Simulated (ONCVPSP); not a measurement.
# Pseudopotential generation for boron: ONCV, LDA (Perdew-Wang 92)

Do these settings give a usable potential? It is generated, then checked for transferability, scattering, ghosts and hardness.

The numbers are computed with ONCVPSP 4.0.1 (LDA (Perdew-Wang 92), scalar-relativistic, spin-unpolarised reference atom).

## (1) Settings

The settings as typed:

```json
{
  "element": "boron (B, Z = 5)",
  "type": "optimised norm-conserving Vanderbilt (ONCV)",
  "frozen core": "[He]",
  "valence charge": "3",
  "reference configuration": "2s1 (charge +2)",
  "partial waves": "2s: rc 1.25 bohr, ncon 5, nbas 10, qcut 3.5 1/bohr, 2 projectors, debl 1.8 Ha; p scattering state at 0.03 Ha: rc 1.25 bohr, ncon 4, nbas 9, qcut 3.7 1/bohr, local",
  "local potential": "the p channel",
  "core correction": "Teter function, fcfact 5.75, rcfact 1.15"
}
```

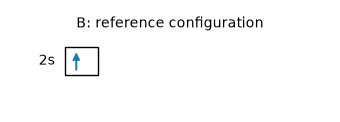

The outer shells as boxes. The arrows follow Hund's rule for the drawing; the calculation itself is spin-unpolarised.

An earlier all-electron run gives the scale for the radii.

All-electron outer shells of the reference configuration (LDA (PZ), scalar-relativistic, ld1.x):

| shell | level (eV) | outermost node (bohr) | outermost maximum (bohr) |
| --- | --- | --- | --- |
| 1s | -209.12 | – | 0.21 |
| 2s | -31.34 | 0.46 | 1.37 |
| 2p | -25.52 | – | 1.26 |

## (2) Generating the potential

The input, B.dat:

```
# ATOM AND REFERENCE CONFIGURATION
# atsym  z   nc   nv     iexc    psfile
  B 5.00    1    1  -001012      upf
#
#   n    l    f
    1    0    2.00
    2    0    1.00
#
# PSEUDOPOTENTIAL AND OPTIMIZATION
# lmax
    1
#
#   l,   rc,      ep,       ncon, nbas, qcut
    0    1.25    0.00    5   10    3.50
    1    1.25    0.03    4    9    3.70
#
# LOCAL POTENTIAL
# lloc, lpopt,  rc(5),   dvloc0
    1    5    1.25    0.00
#
# VANDERBILT-KLEINMAN-BYLANDER PROJECTORs
# l, nproj, debl
    0    2    1.80
    1    0    1.70
#
# MODEL CORE CHARGE
# icmod, fcfact, rcfact
    3    5.75    1.15
#
# LOG DERIVATIVE ANALYSIS
# epsh1, epsh2, depsh
   -3.00    5.00    0.02
#
# OUTPUT GRID
# rlmax, drl
    6.00    0.01
#
# TEST CONFIGURATIONS
# ncnf
    4
# nvcnf
#   n    l    f
    2
    2    0    2.00
    2    1    1.00
#
    1
    2    0    2.00
#
    2
    2    0    2.00
    2    1    0.50
#
    2
    2    0    1.00
    2    1    2.00
#
```

On the command line:

```bash
$ oncvpsp.x < B.dat > B.out
```

What the program wrote to B.out (without the consistency checks and plot data):

```text
ONCVPSP  (Optimized Norm-Conservinng Vanderbilt PSeudopotential)
scalar-relativistic version 4.0.1

#   n    l    f        energy (Ha)
    1    0    2.00    -7.6853612E+00
    2    0    1.00    -1.1514832E+00

Reference configufation results
  iterations    25
  all-electron total energy (Ha)   -2.31151283D+01

Begin loop to  construct optimized pseudo wave functions
and semi-local pseudopoentials for all angular momenta

   Wellstate for l =  0  n =  4
     eigenvalue =   0.6485
     asymptotic potential =   1.1485
     half-point radius =  4.1052

Calculating optimized projector #   1

 for l=   0

    Fraction of norm inside rc  0.293216
    Optimizing pswf for qcut=   3.52 a_B^-1,  ecut=   6.18 Ha
    Residual kinetic energy error=  1.96D-02 Ha

    Energy error per electron        Cutoff
         Ha          eV             Ha
         0.01000     0.27211        8.08
         0.00100     0.02721       57.08
         0.00010     0.00272      171.80
         0.00001     0.00027      195.76

Calculating optimized projector #   2

 for l=   0

    Fraction of norm inside rc  0.064805
    Optimizing pswf for qcut=   3.52 a_B^-1,  ecut=   6.18 Ha
    Residual kinetic energy error=  1.58D-02 Ha

    Energy error per electron        Cutoff
         Ha          eV             Ha
         0.01000     0.27211        7.46
         0.00100     0.02721       52.58
         0.00010     0.00272      220.96
         0.00001     0.00027      250.39

WARNING wellstate: moderately localized bound state found for n= 2 l=  1
WARNING scattering state with energy  0.05000000
WARNING will be used for the first projector

   Wellstate for l =  1  n =  3
     eigenvalue =   0.0500
     asymptotic potential =   0.5500
     half-point radius =  2.7804

Calculating optimized projector #   1

 for l=   1

    Fraction of norm inside rc  0.134133
    Optimizing pswf for qcut=   3.72 a_B^-1,  ecut=   6.90 Ha
    Residual kinetic energy error=  6.86D-02 Ha

    Energy error per electron        Cutoff
         Ha          eV             Ha
         0.01000     0.27211       13.83
         0.00100     0.02721      143.44
         0.00010     0.00272      176.74
         0.00001     0.00027      226.64

Construct Vanderbilt / Kleinmman-Bylander projectors

B matrix Hermiticity error, ll=   0
   1   2   -5.0378E-05

  Orthonormal projector coefficients -5.1013E+01  9.2925E+00

Model core correction analysis
  based on d2Exc/dn_idn_j

d2excae - all-electron derivatives

   -1.087913D-01

d2excps - pseudofunction derivatives with no core correction

   -1.204632D-01

rms 2nd derivative error    1.167192E-02

rmatch, rhocmatch    0.8232    0.4577

Teter function model core charge with specified parameters

d2excps - pseudofunction derivatives with core correction

   -1.137581D-01

rms 2nd derivative error    4.966820E-03

Pseudoatom total energy   -1.361775

Diagnostic tests using Vanderbilt-Kleinman-Bylander pseudopotentials
  1 or more projectors used as specified by nproj input data

   l    rcore       rmatch      e in        delta e   norm test  slope test

   0   1.2512710   1.2892623  -1.1514832  -0.0000043   1.0000538   1.0000298
   0   1.2512710   1.2892623   0.6485168  -0.0000112   0.9996743   0.9996743

   1   1.2512710   1.2892623   0.0500000   0.0000012   1.0000007   1.0000007

 Testing for bound ghosts
   n   l    E NL Schr. Eq   E Basis Diag.   E Cutoff

   1   0       -1.151488       -1.132106    284.43

 Testing for highly-localized positive-energy ghosts
       l    <radius>/rc     E Basis Diag.   E Cutoff

       0        0.317839        1.398038    284.43  WARNING - GHOST(+)

       0        0.960275      156.466708    284.43  WARNING - GHOST(+)

Test configuration 0

   n   l     f        eae           eps        diff
   1   0  2.0000   -7.68536116
   2   0  1.0000   -1.15148323   -1.15148752   -4.29D-06

    Total energies and differences
      AE_ref= -2.31151283D+01  AE_tst= -2.31151283D+01  dif=  0.00D+00
      PS_ref= -1.36177538D+00  PS_tst= -1.36177538D+00  dif= -2.22D-16
      PSP excitation error=  2.22D-16

Test configuration 1

   n   l     f        eae           eps        diff
   1   0  2.0000   -6.56600070
   2   0  2.0000   -0.34484330   -0.34965229   -4.81D-03
   2   1  1.0000   -0.13653230   -0.12903832    7.49D-03

    Total energies and differences
      AE_ref= -2.31151283D+01  AE_tst= -2.43506168D+01  dif= -1.24D+00
      PS_ref= -1.36177538D+00  PS_tst= -2.58781953D+00  dif= -1.23D+00
      PSP excitation error= -9.44D-03

Test configuration 2

   n   l     f        eae           eps        diff
   1   0  2.0000   -7.04581955
   2   0  2.0000   -0.71333637   -0.71514687   -1.81D-03

    Total energies and differences
      AE_ref= -2.31151283D+01  AE_tst= -2.40448129D+01  dif= -9.30D-01
      PS_ref= -1.36177538D+00  PS_tst= -2.29268777D+00  dif= -9.31D-01
      PSP excitation error=  1.23D-03

Test configuration 3

   n   l     f        eae           eps        diff
   1   0  2.0000   -6.78118468
   2   0  2.0000   -0.51641746   -0.51931117   -2.89D-03
   2   1  0.5000   -0.30098290   -0.29017240    1.08D-02

    Total energies and differences
      AE_ref= -2.31151283D+01  AE_tst= -2.42425643D+01  dif= -1.13D+00
      PS_ref= -1.36177538D+00  PS_tst= -2.48438630D+00  dif= -1.12D+00
      PSP excitation error= -4.83D-03

Test configuration 4

   n   l     f        eae           eps        diff
   1   0  2.0000   -6.60349646
   2   0  1.0000   -0.36184602   -0.36843760   -6.59D-03
   2   1  2.0000   -0.15235902   -0.14693761    5.42D-03

    Total energies and differences
      AE_ref= -2.31151283D+01  AE_tst= -2.41417005D+01  dif= -1.03D+00
      PS_ref= -1.36177538D+00  PS_tst= -2.36672231D+00  dif= -1.00D+00
      PSP excitation error= -2.16D-02
```

Run time: 1.7 s. Hardware: 1 thread of AMD EPYC 9R45, shared host.

The projector energies used in the p channel were 0.050 Ha; the program set a typed value aside.

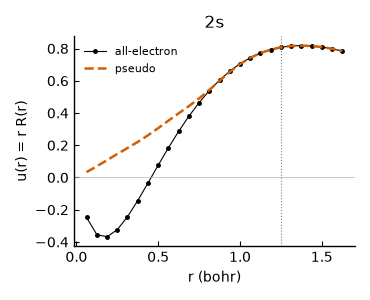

All-electron and pseudo partial waves (2s), with the matching radii dotted. The curves join 26 sampled radii.

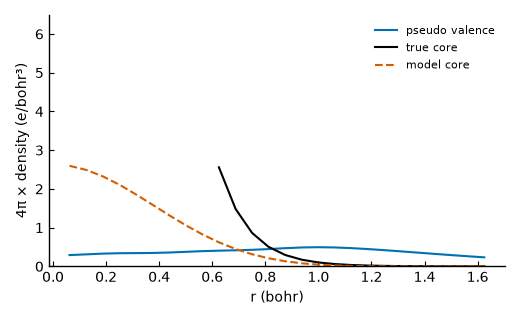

Valence density, true core and model core. The true core is left out near the nucleus, where the program caps it.

## (3) Transferability, from the output's test configurations

Energies count from the reference configuration 2s1; the error is all-electron less pseudo.

```csv
valence configuration,charge,ΔE all-electron (eV),error AE − PS (meV)
2s2 2p1,0,-33.619,-257
2s2,+1,-25.298,+33
2s2 2p0.5,+0.5,-30.679,-131
2s1 2p2,0,-27.934,-588
```

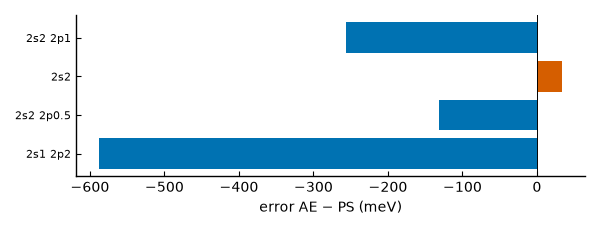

Error of the potential in each test configuration.

## (4) Does it scatter like the atom?

Taken from the files of the generation run. The phase is arctan(r·R′/R) of the radial function R, unwrapped, with energies in Ha. A pole is an energy at which the radial function vanishes at the test radius. The pseudo phase is shifted by a multiple of π to meet the all-electron one at the reference energy. Levels narrower than the energy grid can be missing from the poles. The last column is the largest difference on the grid between −0.5 and +0.5 Ha.

| channel | radius (bohr) | reference (Ha) | poles AE | poles PS | energies with phases within 0.05 rad (Ha) | largest difference near zero (rad) |
| --- | --- | --- | --- | --- | --- | --- |
| s | 1.27 | -1.15 | 2.88 | 1.36, 3.09 | below 1.3 | 0.000 |
| p | 1.27 | 0.05 | 1.51 | 1.70 | -1.0 to 2.4 | 0.004 |

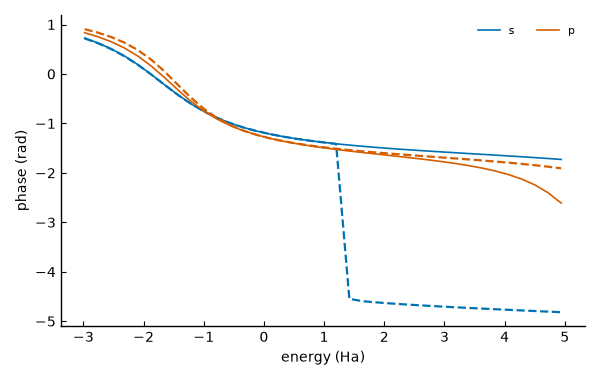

Phases by channel: all-electron solid, pseudo dashed.

## (5) Plane-wave cutoff and ghosts

Read off the output, the cutoffs (Ha) at which the residual kinetic energy of the hardest occupied pseudo-wave falls to 1 and 0.1 mHa per electron: 57 Ha and 172 Ha.

The program's own ghost test: no bound ghost flagged; GHOST(+) flagged for s at 38.0 eV, s at 4257.7 eV.

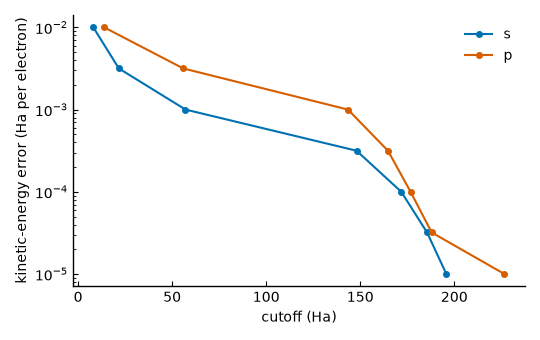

Convergence profile of the first projector's wave in each channel.

## (6) What came out

| quantity | value |
| --- | --- |
| cutoffs for 1 and 0.1 mHa per electron, occupied waves | 57 Ha and 172 Ha |
| hardest wave outside that measure, looser tolerance | p scattering, 143 Ha |
| bound ghosts | none found |
| GHOST(+) flags | s at 38 eV, s at 4258 eV |
| largest test error (AE − PS) | -588 meV, for 2s1 2p2 |
| largest phase difference near zero energy, channels read | 0.004 rad |
| rms error of d²Exc/dn², without and with the model core | 11.67 and 4.97 mHa |
| projector energies reset by the program | p: 0.050 Ha |

In words: By total energies transferability is poor: the largest error is 588 meV on 27.9 eV, for 2s1 2p2. By its cutoff, 57 Ha for the looser tolerance, it is hard. That counts occupied waves only; the p scattering wave needs 143 Ha. No bound ghost shows. Near zero energy the phases of the channels with partial waves agree within 0.004 rad. The program also flags highly localised states, GHOST(+) (s). These are tests on the free atom; a crystal test is still owed.
